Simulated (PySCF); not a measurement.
# [Mg3S]+: relaxation and vibrations of the doublet

Where does doublet [Mg3S]+ go from a trigonal planar start, is the end point a minimum, and what are its modes, charges and moments?

Computed with PySCF 2.14.0. Level: PBE, basis S def2-SVP, Mg def2-SVP, no relativity, density fitting.

### 1 The system as given

4 atoms, charge 1, spin multiplicity 2.

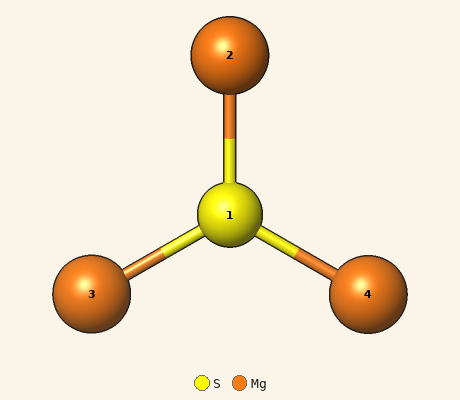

As it starts; sulfur yellow, magnesium orange; atoms are numbered from 1 in the order of the file.

```xyz
4
charge 1 multiplicity 2
S     0.0000    0.0000    0.0000
Mg    2.3716    0.0000    0.0000
Mg   -1.1858    2.0539    0.0000
Mg   -1.1858   -2.0539    0.0000
```

### 2 First SCF at the start

The steps below are one call of a driver around PySCF. For each, scf.py gives the equivalent set-up of the SCF; relaxations use the driver's own optimiser. After this first run the driver tries any further starts and a stability analysis.

Input file scf.py:

```python
from pyscf import gto, scf, dft
mol = gto.M(atom='''
S      0.000000     0.000000     0.000000
Mg     2.371600     0.000000     0.000000
Mg    -1.185800     2.053900     0.000000
Mg    -1.185800    -2.053900     0.000000''',
    basis={'S': 'def2-SVP', 'Mg': 'def2-SVP'},
    charge=1, spin=1)
mf = dft.UKS(mol, xc='PBE')
mf.grids.atom_grid = (50, 194)
aux = {'S': 'def2-universal-JKFIT', 'Mg': 'def2-universal-JKFIT'}
mf = mf.density_fit(auxbasis=aux)
mf.conv_tol = 1e-08
mf.diis_space = 10
mf.max_cycle = 60
mf.init_guess = 'minao'
mf.verbose = 4
mf.kernel()
```

Launch:

```
$ OMP_NUM_THREADS=2 python axn.py task.json out
```

The program printed:

```text
init E= -997.785759062318
[... the frontier-level lines of each cycle are left out ...]
cycle= 1 E= -997.297691955544  delta_E= 0.488  |g|= 0.283  |ddm|= 1.79
cycle= 2 E= -996.825881704356  delta_E= 0.472  |g|= 0.731  |ddm|= 2.14
cycle= 3 E= -997.350543430406  delta_E= -0.525  |g|= 0.107  |ddm|= 1.99
cycle= 4 E= -997.252974732097  delta_E= 0.0976  |g|= 0.201  |ddm|= 1.84
cycle= 5 E= -997.357180871853  delta_E= -0.104  |g|= 0.0722  |ddm|= 0.868
cycle= 6 E= -997.34639818773  delta_E= 0.0108  |g|= 0.0911  |ddm|=  1.6
cycle= 7 E= -997.366880993126  delta_E= -0.0205  |g|= 0.0558  |ddm|= 1.57
cycle= 8 E= -997.362947575796  delta_E= 0.00393  |g|= 0.0755  |ddm|= 0.345
cycle= 9 E= -997.36420346961  delta_E= -0.00126  |g|= 0.0704  |ddm|= 0.112
cycle= 10 E= -997.364494731636  delta_E= -0.000291  |g|= 0.0696  |ddm|= 0.0846
cycle= 11 E= -997.364934548686  delta_E= -0.00044  |g|= 0.0686  |ddm|= 0.0439
cycle= 12 E= -997.365237179216  delta_E= -0.000303  |g|= 0.0681  |ddm|= 0.00782
cycle= 13 E= -997.368493900064  delta_E= -0.00326  |g|= 0.0581  |ddm|= 0.0881
cycle= 14 E= -997.36819041273  delta_E= 0.000303  |g|= 0.0617  |ddm|= 0.128
cycle= 15 E= -997.376287182631  delta_E= -0.0081  |g|= 0.0415  |ddm|= 0.243
cycle= 16 E= -997.381245114416  delta_E= -0.00496  |g|= 0.0186  |ddm|= 0.218
cycle= 17 E= -997.383053286263  delta_E= -0.00181  |g|= 0.00464  |ddm|= 0.254
cycle= 18 E= -997.383159258229  delta_E= -0.000106  |g|= 0.00146  |ddm|= 0.0538
cycle= 19 E= -997.383168241619  delta_E= -8.98e-06  |g|= 0.000212  |ddm|= 0.0195
cycle= 20 E= -997.383168293571  delta_E= -5.2e-08  |g|= 4.83e-05  |ddm|= 0.000789
cycle= 21 E= -997.383168300931  delta_E= -7.36e-09  |g|= 1.98e-05  |ddm|= 0.000405
Extra cycle  E= -997.383168300397  delta_E= 5.34e-10  |g|= 3.24e-05  |ddm|= 0.000268
converged SCF energy = -997.383168300397  <S^2> = 1.3994274  2S+1 = 2.5686007
```

This step, with its further starts and checks, needed 14 s of wall time on 2 threads of Arm Neoverse V1, shared host.

The starts that the driver tried:

| start | energy (Eh) |
| --- | --- |
| the minimal-basis guess | -997.383168 |
| a thermally smeared density | -997.383168 |
| a smeared PBE density | -997.383168 |

The test of internal stability and the other starts found no lower solution of this spin.

### 3 Relaxation: trigonal planar start, doublet

The program finds D3h symmetry in the start, which this walk keeps.

scf.py, as its differences from that of step 2:

```diff
@@ -3,4 +3,4 @@
-S      0.000000     0.000000     0.000000
-Mg     2.371600     0.000000     0.000000
-Mg    -1.185800     2.053900     0.000000
-Mg    -1.185800    -2.053900     0.000000''',
+S     -0.000000     0.000000    -0.000000
+Mg     2.371620    -0.000017    -0.000000
+Mg    -1.185795     2.053891     0.000000
+Mg    -1.185825    -2.053874    -0.000000''',
@@ -16 +15,0 @@
-mf.init_guess = 'minao'
```

Steps of the walk:

| step | energy (Eh) | change (kJ/mol) | largest symmetric gradient (Eh/bohr) |
| --- | --- | --- | --- |
| 0 | -997.383168 | 0.00 | 0.01022 |
| 1 | -997.384247 | -2.83 | 0.00683 |
| 2 | -997.385193 | -5.32 | 0.00088 |
| 3 | -997.385211 | -5.36 | 0.00008 |
| 4 | -997.385211 | -5.36 | 0.00000 |

The walk took 5.7 s.

Geometry (Å) and forces (eV/Å) at some steps, with the part that breaks the symmetry left in:

```
step 0
S    0.000   0.000   0.000   0.230   0.000   0.000
Mg   2.372   0.000   0.000   0.400   0.000   0.000
Mg  -1.186   2.054   0.000  -0.315   0.498   0.000
Mg  -1.186  -2.054   0.000  -0.315  -0.498   0.000
step 1
S    0.000   0.000   0.000   0.230   0.000   0.000
Mg   2.394   0.000   0.000   0.228   0.000   0.000
Mg  -1.197   2.073   0.000  -0.229   0.345   0.000
Mg  -1.197  -2.073   0.000  -0.229  -0.345   0.000
step 2
S    0.000   0.000   0.000   0.229   0.000   0.000
Mg   2.438   0.000   0.000  -0.074   0.000   0.000
Mg  -1.219   2.112   0.000  -0.078   0.076   0.000
Mg  -1.219  -2.112   0.000  -0.078  -0.076   0.000
step 3
S    0.000   0.000   0.000   0.228   0.000   0.000
Mg   2.445   0.000   0.000  -0.114   0.000   0.000
Mg  -1.222   2.117   0.000  -0.057   0.040   0.000
Mg  -1.222  -2.117   0.000  -0.057  -0.040   0.000
step 4
S    0.000   0.000   0.000   0.229   0.000   0.000
Mg   2.445   0.000   0.000  -0.118   0.000   0.000
Mg  -1.223   2.118   0.000  -0.055   0.037   0.000
Mg  -1.223  -2.118   0.000  -0.055  -0.037   0.000
```

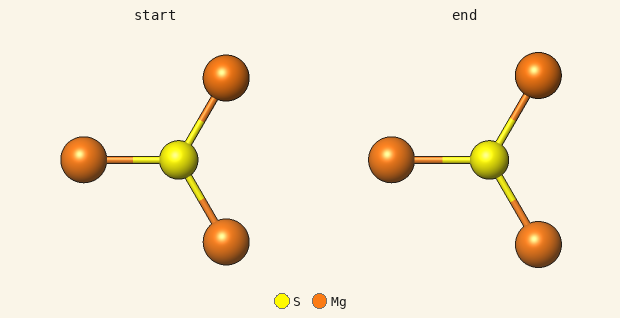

Start and end of the relaxation.

End point (D3h, 4 steps, 5.4 kJ/mol gained): S–Mg 2.445 Å (×3); Mg–S–Mg 120.0° (×3). A gradient of 0.0044 Eh/bohr that breaks the symmetry is left: this electronic state wants a lower symmetry.

### 4 Releasing the symmetry

The geometry is nudged along the force that breaks the symmetry.

The program finds Cs symmetry in the start, which may break. Threshold on the gradient: 0.0003 Eh/bohr, with a further test on the energy change.

scf.py, as its differences from that of step 3:

```diff
@@ -3,4 +3,4 @@
-S     -0.000000     0.000000    -0.000000
-Mg     2.371620    -0.000017    -0.000000
-Mg    -1.185795     2.053891     0.000000
-Mg    -1.185825    -2.053874    -0.000000''',
+S      0.016429    -0.000000    -0.000000
+Mg     2.434790    -0.000018    -0.000000
+Mg    -1.228329     2.120609     0.000000
+Mg    -1.228360    -2.120591    -0.000000''',
```

Energy and gradient, step by step:

| step | energy (Eh) | change (kJ/mol) | largest gradient (Eh/bohr) |
| --- | --- | --- | --- |
| 0 | -997.385333 | 0.00 | 0.00072 |
| 1 | -997.385344 | -0.03 | 0.00058 |
| 2 | -997.385435 | -0.27 | 0.00152 |
| 3 | -997.385445 | -0.29 | 0.00116 |
| 4 | -997.385463 | -0.34 | 0.00008 |
| 5 | -997.385464 | -0.34 | 0.00008 |

The walk took 7.2 s.

Positions (Å) and forces (eV/Å) along the way:

```
step 0
S    0.016   0.000   0.000   0.037   0.000   0.000
Mg   2.435   0.000   0.000   0.006   0.000   0.000
Mg  -1.228   2.121   0.000  -0.022  -0.010   0.000
Mg  -1.228  -2.121   0.000  -0.022   0.010   0.000
step 1
S    0.020   0.000   0.000   0.030   0.000   0.000
Mg   2.437   0.000   0.000   0.009   0.000   0.000
Mg  -1.231   2.118   0.000  -0.019  -0.012   0.000
Mg  -1.231  -2.118   0.000  -0.019   0.012   0.000
step 3
S    0.069   0.000   0.000  -0.060   0.000   0.000
Mg   2.485   0.000   0.000   0.029   0.000   0.000
Mg  -1.280   2.064   0.000   0.015  -0.031   0.000
Mg  -1.280  -2.064   0.000   0.015   0.031   0.000
step 5
S    0.078   0.000   0.000   0.002   0.000   0.000
Mg   2.503   0.000   0.000  -0.004   0.000   0.000
Mg  -1.293   2.041   0.000   0.001  -0.002   0.000
Mg  -1.293  -2.041   0.000   0.001   0.002   0.000
```

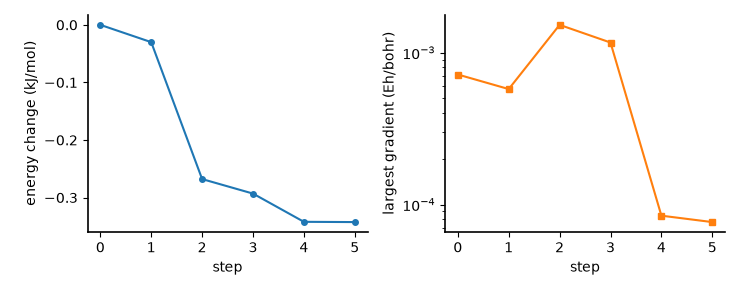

How energy and gradient fall.

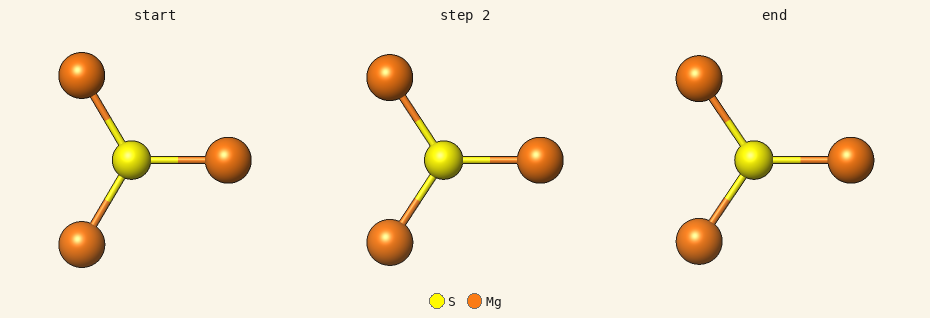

The geometry along the walk, at one scale.

It settles in C2v symmetry, 0.3 kJ/mol below the start, after 5 steps: S–Mg 2.425 Å, S–Mg 2.459 Å (×2); Mg–S–Mg 112.2°, Mg–S–Mg 123.9° (×2).

### 5 Hessian and properties

On the finer grid the gradient is checked again; gradients at displacements of ±0.02 bohr then give force constants and infrared intensities.

scf.py, as its differences from that of step 4:

```diff
@@ -3,4 +3,4 @@
-S      0.016429    -0.000000    -0.000000
-Mg     2.434790    -0.000018    -0.000000
-Mg    -1.228329     2.120609     0.000000
-Mg    -1.228360    -2.120591    -0.000000''',
+S      0.073535    -0.000000     0.000000
+Mg     2.497955    -0.000008     0.000000
+Mg    -1.297964     2.040887    -0.000000
+Mg    -1.297978    -2.040878    -0.000000''',
@@ -10 +10 @@
-mf.grids.atom_grid = (50, 194)
+mf.grids.atom_grid = (75, 302)
@@ -13 +13 @@
-mf.conv_tol = 1e-08
+mf.conv_tol = 1e-10
```

The driver hands on the density of the step before, so the log starts near convergence.

Log of the central SCF (cycles and frontier levels):

```text
init E= -997.385629421811
[... the frontier-level lines of each cycle are left out ...]
cycle= 1 E= -997.385629421522  delta_E= 2.89e-10  |g|= 1.35e-05  |ddm|= 9.29e-05
cycle= 2 E= -997.38562941971  delta_E= 1.81e-09  |g|= 3.42e-05  |ddm|= 0.000235
cycle= 3 E= -997.38562942186  delta_E= -2.15e-09  |g|= 5.91e-07  |ddm|= 0.000169
cycle= 4 E= -997.385629421864  delta_E= -3.41e-12  |g|= 3.36e-08  |ddm|= 9.3e-07
Extra cycle  E= -997.385629421862  delta_E= 1.59e-12  |g|= 9e-08  |ddm|= 7.34e-07
converged SCF energy = -997.385629421862  <S^2> = 1.3739423  2S+1 = 2.5486799
```

The whole step took 25 s.

Geometry: C2v; S–Mg 2.424 Å, S–Mg 2.459 Å (×2); Mg–S–Mg 112.2°, Mg–S–Mg 123.9° (×2).

Harmonic modes (main isotopes):

| symmetry | ω (cm⁻¹) | IR (km/mol) | type |
| --- | --- | --- | --- |
| b2 | 29 | 0.1 | bend |
| b1 | 54 | 17.6 | bend |
| a1 | 57 | 0.0 | bend |
| a1 | 265 | 0.2 | stretch |
| b2 | 316 | 20.6 | stretch |
| a1 | 339 | 9.2 | stretch |

No imaginary mode, so this is a minimum.

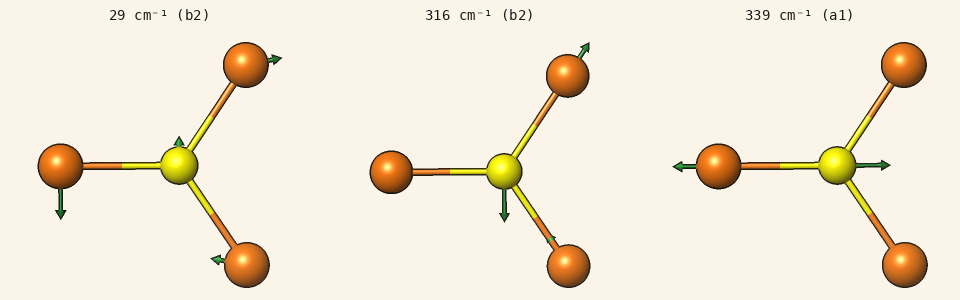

How the atoms move in 3 of the modes.

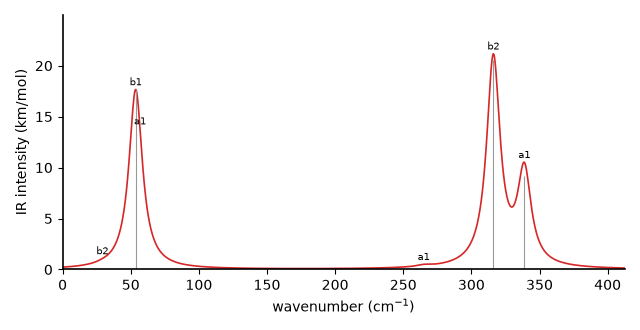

The harmonic infrared spectrum (widths in cm⁻¹). Lines are broadened to a width of 12 cm⁻¹ (Lorentzian).

Properties at this point:

```
Dipole moment about the centre of mass                          : 0.67 D
Highest occupied level                                          : -8.06 eV
Lowest empty level                                              : -7.37 eV
Rotational constants                                            : 0.08437, 0.07309, 0.03916 cm⁻¹
Zero-point energy                                               : 6.3 kJ/mol
Principal polarisabilities                                      : 126.5, 240.3, 282.5 bohr³
Principal traceless quadrupole moments about the centre of mass : -20.61, 7.25, 13.36 D Å
Entropy at 298.15 K and 1 bar (electronic part: spin only)      : 365.9 J/(mol K)
Heat capacity Cp at 298.15 K                                    : 78.9 J/(mol K)
Enthalpy at 298.15 K above 0 K                                  : 19.81 kJ/mol
Rotational symmetry number                                      : 2
Spin squared ⟨S²⟩                                               : 1.374
```

Charges (e) and bond orders:

```csv
atom,Mulliken,Löwdin,polar tensor,spin (Mulliken),Mayer order to S1
S1,-0.54,0.34,-0.23,0.09,–
Mg2,0.53,0.24,0.40,-0.68,0.75
"Mg3,4",0.50,0.21,0.41,0.80,0.72
```

Outer orbital energies (eV). α occupied: -52.20, -52.20, -20.39, -12.03, -11.84, -10.16, -8.67, -8.06; empty: -7.29, -5.71, -5.17, -5.12. β occupied: -52.16, -52.08, -52.08, -20.30, -12.03, -11.65, -10.13, -8.54; empty: -7.37, -6.91, -5.42, -5.16.

Mulliken populations on S1: s 5.83, p 10.70, d 0.01.

### 6 Fields at the lowest minimum

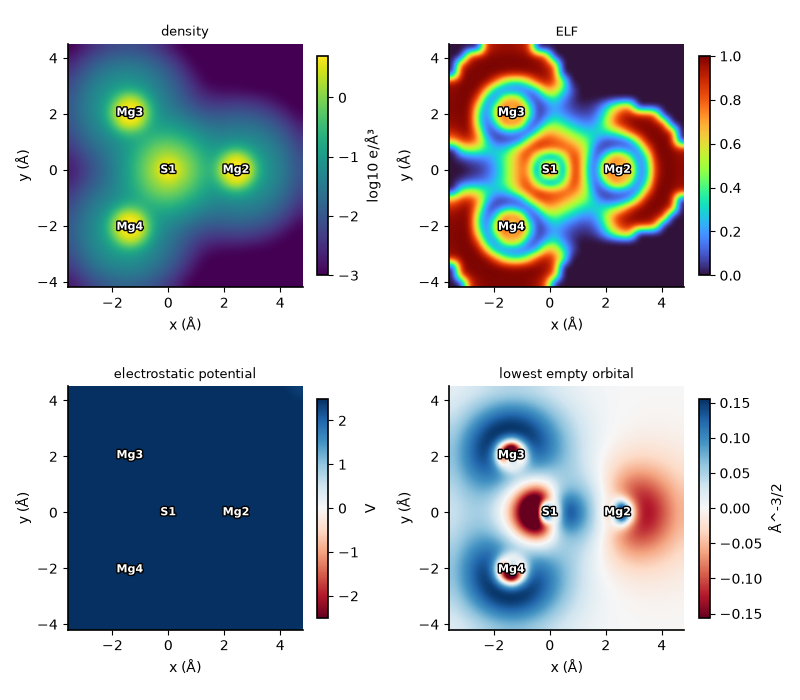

The plane holds S1 at (0.00, 0.00), Mg2 at (2.42, 0.00), Mg3 at (-1.37, 2.04), Mg4 at (-1.37, -2.04) Å. ELF is set to 0 where the density is under 0.005 e/Å³; an orbital's overall sign is arbitrary. The potential's colours end at ±2.5 V.

Along S1–Mg2 (2.424 Å) the density is least, 0.22 e/Å³, about 1.45 Å from S1; ELF there is 0.09.

Values on the line from S1 (at 0) through Mg2 (at 2.424 Å):

| distance (Å) | density (e/Å³) | ELF | electrostatic potential (V) | spin density (e/Å³) |
| --- | --- | --- | --- | --- |
| -0.85 | 0.758 | 0.783 | 21 | 0.0172 |
| -0.61 | 1.23 | 0.242 | 51.6 | 0.0411 |
| -0.36 | 6.92 | 0.435 | 148 | 0.00798 |
| -0.12 | 145 | 0.462 | 992 | 0.251 |
| 0.24 | 37.8 | 0.861 | 306 | -0.032 |
| 0.48 | 1.97 | 0.084 | 84.6 | -0.0378 |
| 0.73 | 1.09 | 0.733 | 32.6 | -0.0352 |
| 0.97 | 0.627 | 0.873 | 15.7 | -0.00889 |
| 1.21 | 0.328 | 0.686 | 12.4 | 0.00366 |
| 1.45 | 0.219 | 0.0949 | 15.7 | 0.00435 |
| 1.70 | 0.448 | 0.104 | 25.8 | -0.000452 |
| 1.94 | 3.54 | 0.777 | 55.2 | -0.000526 |
| 2.18 | 27.9 | 0.784 | 234 | 0.00703 |
| 2.55 | 75.2 | 0.171 | 778 | -0.281 |
| 2.79 | 10.5 | 0.866 | 101 | -0.0525 |
| 3.03 | 1.17 | 0.515 | 36.3 | -0.0197 |
| 3.27 | 0.195 | 0.102 | 20 | -0.0589 |
| 3.52 | 0.0865 | 0.292 | 12.8 | -0.062 |
| 3.76 | 0.0568 | 0.879 | 8.96 | -0.0488 |

Making the fields needed 0.7 s of wall time on 2 threads of Arm Neoverse V1, shared host.

### 7 Summary of results

| quantity | value |
| --- | --- |
| minimum | doublet, C2v |
| geometry | S–Mg 2.424 Å, S–Mg 2.459 Å (×2); Mg–S–Mg 112.2°, Mg–S–Mg 123.9° (×2) |
| wavenumbers (cm⁻¹) | 29 (b2), 54 (b1), 57 (a1), 265 (a1), 316 (b2), 339 (a1) |
| dipole moment (centre of mass) | 0.67 D |
| highest occupied, lowest empty level (either spin) | -8.06, -7.37 eV |
| polar-tensor charge of S1 | -0.23 e |
| zero-point energy | 6.3 kJ/mol |
| entropy at 298.15 K | 365.9 J/(mol K) |
| ⟨S²⟩ | 1.374 |

What this shows: From D3h at the start the molecule goes to a C2v minimum. The determinant is spin-contaminated (⟨S²⟩ = 1.37 against 0.75), so it is no pure spin state. The strongest infrared band lies at 316 cm⁻¹ (b2, stretch). The density between S1 and Mg2 is low with small ELF, as in an ionic or closed-shell contact. Only this shape and spin were tried, so other structures or states may lie lower. The determinant is spin-contaminated (⟨S²⟩ = 1.37, pure value 0.75).

The search up to here took 53 s.
